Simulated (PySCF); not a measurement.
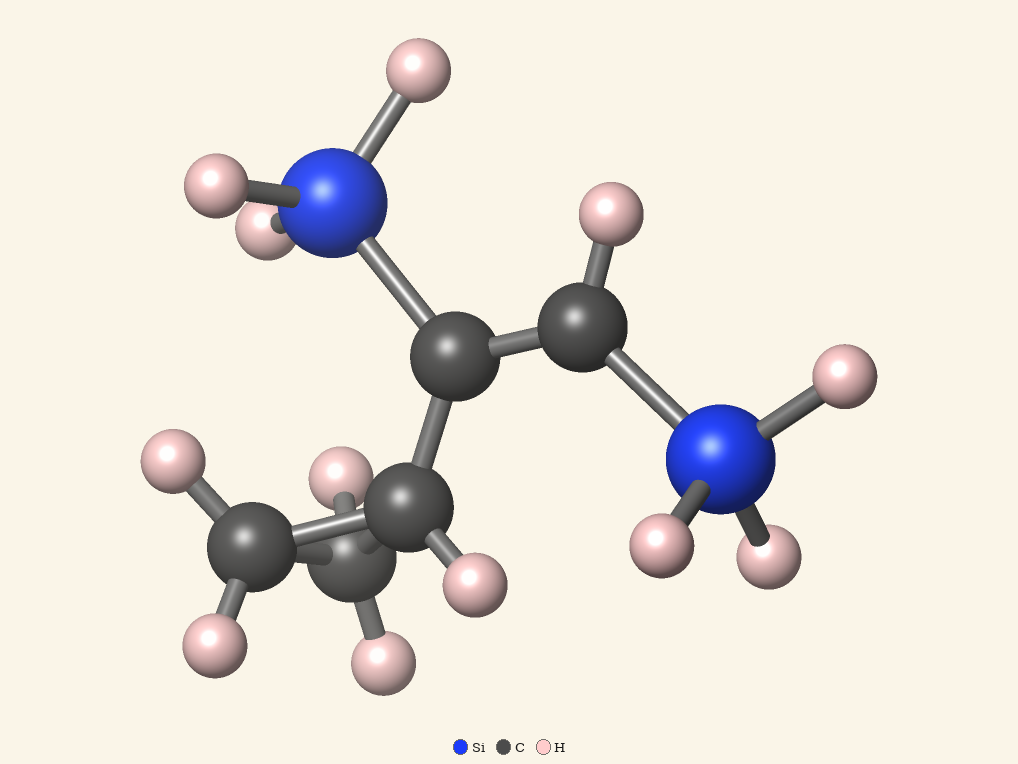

Every bond is drawn as one stick, whatever its order.

The geometry was computed by an optimisation with GFN2-xTB. No frequency run is at hand to confirm it as a minimum.

Identify the structure.

It has 19 atoms: 5 carbon, 12 hydrogen and 2 silicon (C₅H₁₂Si₂). As SMILES it reads `[SiH3]/C=C(/[SiH3])C1CC1`. Independent rings (smallest set): 1 of 3 members. Among its groups: alkene, Si–H bond. This geometry has C1 symmetry. Coordination, clear cases only: 2 Si tetrahedral; 2 C trigonal planar.

The parts below concern this one geometry. Atoms keep their numbers from picture to picture.

### Excitation

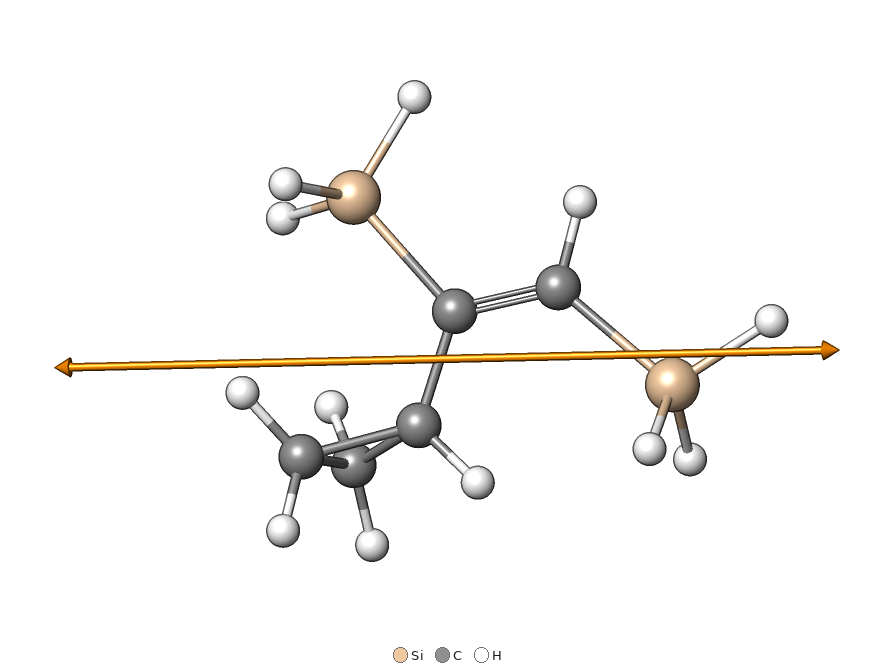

The double arrow shows the direction of the transition dipole to excited singlet state 2 (its length means nothing). No frequency run is at hand to confirm it as a minimum. Level of theory: TDDFT PBE0/def2-SVPD, vertical, gas phase, core orbitals frozen in the response (PySCF 2.14.0).

Question: Where does the transition lie, and how strong is it?

Answer: 5.89 eV (211 nm), oscillator strength 0.13, mainly HOMO−1 → LUMO (weight 0.69); transition dipole 2.45 D.

### NMR shielding

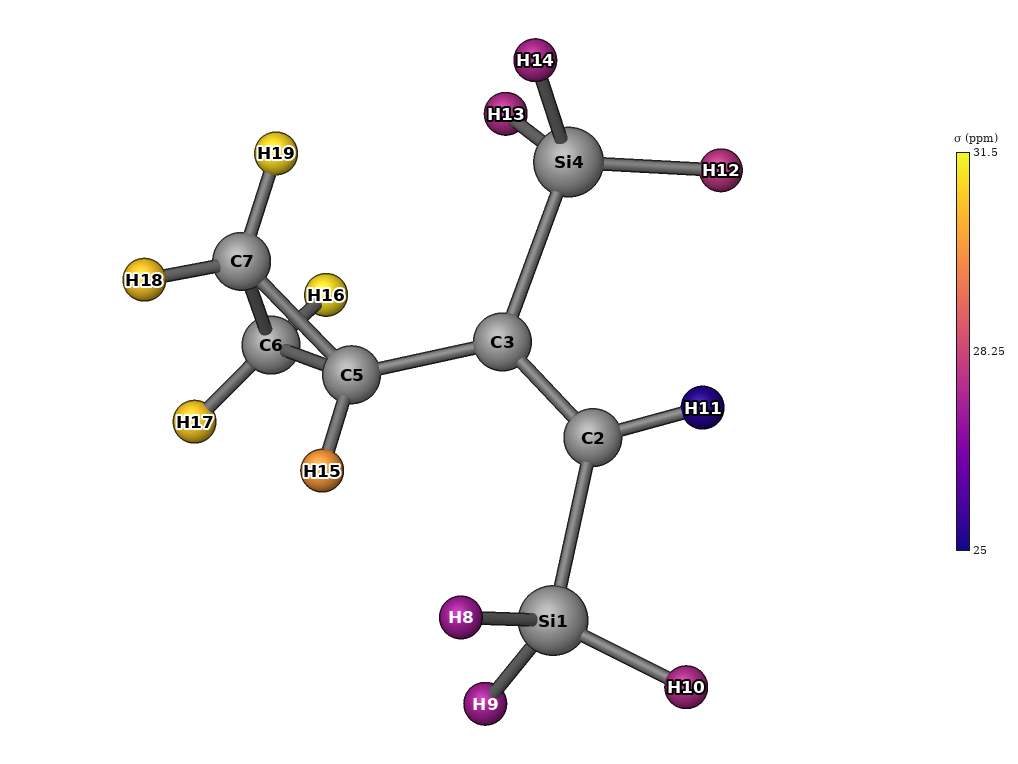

Atoms are coloured by their isotropic NMR shieldings (H only, the others grey). No frequency run is at hand to confirm it as a minimum. Method: GIAO PBE0/pcSseg-1 NMR shielding, non-relativistic, gas phase (PySCF 2.14.0).

Question: Which H atom is the most shielded (lowest chemical shift)?

Answer: H16 (31.09 ppm).

Question: Which H atom is the least shielded (highest chemical shift)?

Answer: H11 (25.27 ppm).

Question: How wide is the range of H shifts?

Answer: 5.82 ppm.

List the isotropic NMR shieldings of the H atoms.

```csv
atom,σ (ppm)
H8,27.36
H9,27.39
H10,27.72
H11,25.27
H12,27.92
H13,27.73
H14,27.58
H15,30.02
H16,31.09
H17,30.80
H18,30.76
H19,31.04
```

### Polarisability

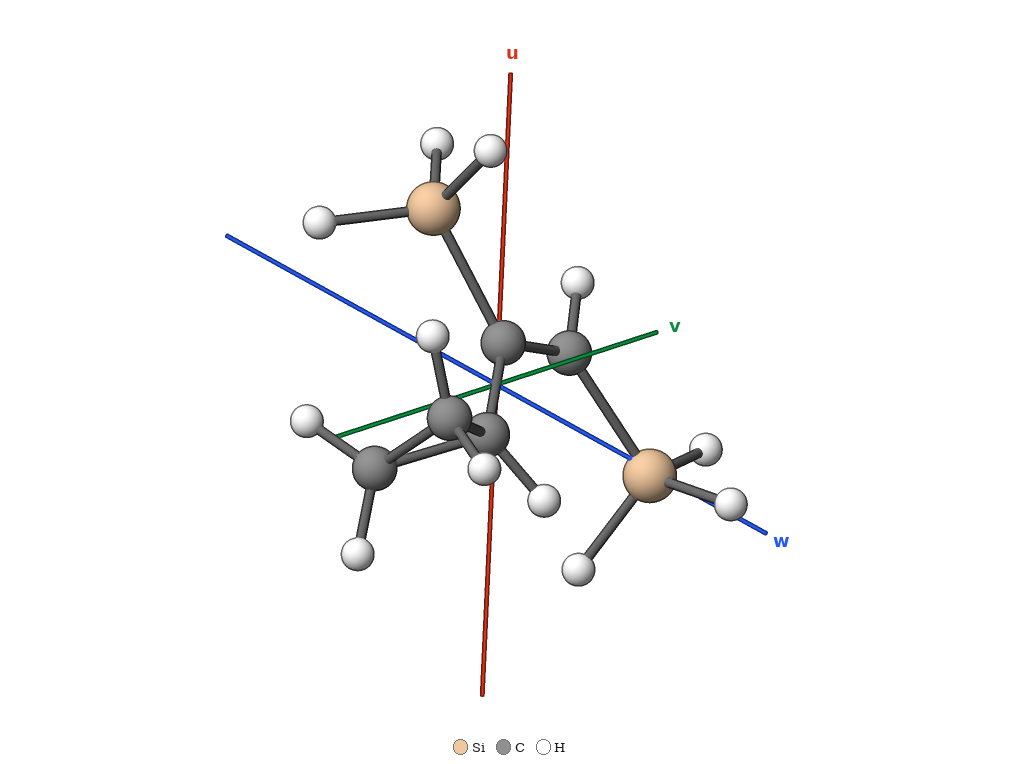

The lines u, v and w are the principal axes of the static dipole polarisability. No frequency run is at hand to confirm it as a minimum. Level of theory: PBE0/def2-SVPD (PySCF 2.14.0).

Question: Along which axis is the molecule most polarisable, and along which least?

Answer: Most along w, least along v.

Question: Give the three principal values.

Answer: u 112.2, v 90.1, w 142.9 bohr³; mean 115.1, anisotropy 45.9 bohr³.

The geometry is semi-empirical. Around Si such bond lengths and angles can be off by a tenth of an ångström or more and by several degrees, and values that hang on the shape move with them.

Wall-clock times with 19 atoms in the input: PBE0/pcSseg-1 NMR shielding, 49 s; TDDFT PBE0/def2-SVPD, 82 s. They ran on one thread of Arm Neoverse N1. This isn't a like-for-like benchmark. The hosts were shared with other jobs.
